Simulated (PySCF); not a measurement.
**Frequency calculation of SiNH₅**

- system: SiNH₅
- method: RKS PBE0-D4/def2-TZVP, density fitting (PySCF 2.14.0)

The geometry comes from this level: PBE0-D4/def2-TZVP.

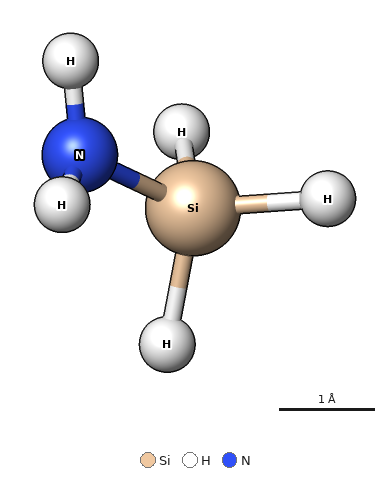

*The input geometry (ball-and-stick view, seen at a tilt).*

Bond lengths as drawn: H–N 1.01 Å, H–Si 1.49 Å and N–Si 1.72 Å.

### Input
```python
import json, numpy as np
from pyscf import gto, scf, dft, mp, cc
EV, BOHR = 27.211386245988, 0.529177210903
mol = gto.M(atom="""
Si 0.657139 0.307391 0.615612
H 1.210928 -0.835252 1.403384
H 1.055519 1.559033 1.310106
N -1.052371 0.332595 0.426664
H 1.268625 0.247111 -0.737386
H -1.499545 -0.351623 -0.162034
H -1.636498 0.559737 1.215352
""", basis="def2-tzvp", charge=0, spin=0, max_memory=8670, verbose=0)
def mean_field(mol, dm=None):
    mf = dft.RKS(mol, xc="pbe0").density_fit()
    mf.conv_tol = 1e-9; mf.grids.level = 4
    mf.kernel(dm0=dm)
    if not mf.converged: mf = mf.newton().run(mf.mo_coeff, mf.mo_occ)
    assert mf.converged
    return mf
def d4(mol):
    from pyscf.dispersion.dftd4 import DFTD4Dispersion
    real = gto.M(atom=[(mol.atom_pure_symbol(i), mol.atom_coord(i)) for i in range(7)], unit='B', charge=mol.charge, spin=None, basis='def2-svp', verbose=0)
    r = DFTD4Dispersion(real, xc="pbe0", atm=True).get_dispersion(grad=True); return r["energy"], r["gradient"]
def energy_and_gradient(mol, dm=None):
    mf = mean_field(mol, dm); e, g = d4(mol)
    return mf, (mf.e_tot + e) * EV, (mf.nuc_grad_method().kernel()[:7] + g) * EV / BOHR
out = {}
from pyscf.hessian import thermo
mf = mean_field(mol); n = mol.natm; h = mf.Hessian().kernel(); x0 = mol.atom_coords()
for i in range(n):
    for a in range(3):
        g = []
        for s in (1, -1):
            x = x0.copy(); x[i, a] += s * 0.005; g.append(d4(mol.set_geom_(x, unit='B', inplace=False))[1])
        h[i, :, a, :] += (g[0] - g[1]) / 0.01
for i in range(n): h[i, i] -= h[i].sum(0)  # translational sum rule: the analytic Hessian lacks the grid's response
w = thermo.harmonic_analysis(mol, h, imaginary_freq=False)['freq_wavenumber']; r = w[w > 0] * 1.239842e-4; T = [298.15, 498.15, 698.15, 898.15]
print("Vibrations: " + " ".join(f"{a:.2f}" for a in w) + f" cm⁻¹, zero-point energy {r.sum() / 2:.6f} eV")
A = [r.sum() / 2 + 8.617333e-5 * t * np.log(1 - np.exp(-r / 8.617333e-5 / t)).sum() for t in T]
out.update(energy=(mf.e_tot + d4(mol)[0]) * EV, converged=True, hessian=(h.transpose(0, 2, 1, 3).reshape(3 * n, -1) * EV / BOHR**2).round(5).tolist(), temperatures=T, free_energy=A)
out['s2'] = mf.spin_square()[0]; out['nelec'] = mol.nelec
print(f"Total energy {out['energy']:.6f} eV, <S^2> {out['s2']:.4f}")
json.dump(out, open("out.json", "w"), default=float)
```

Hardware: 4 threads of Arm Neoverse V2, 23 GiB of memory available, shared host.

Launched with:
```bash
OMP_NUM_THREADS=4 python run.py
```

### What the program printed
```
Vibrations: 176.73 388.84 625.30 701.67 851.95 916.42 923.94 977.44 984.19 1585.26 2173.90 2226.08 2230.23 3602.66 3694.54 cm⁻¹, zero-point energy 1.367493 eV
Total energy -9445.326061 eV, <S^2> 0.0000
```

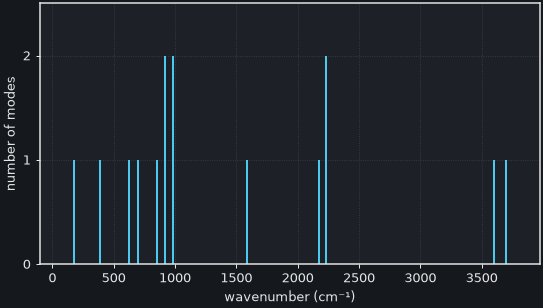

*Harmonic vibrational wavenumbers from the force constants; neighbouring modes closer than 16 cm⁻¹ are counted in one stick.*

15 modes from 177 to 3695 cm⁻¹, none imaginary.

### Summary

| quantity | value |
| --- | --- |
| outcome | converged |
| total energy | −9445.3261 eV |
| wall time | 45 s (CPU time 2.7 min) |
| peak memory | 1.3 GiB |
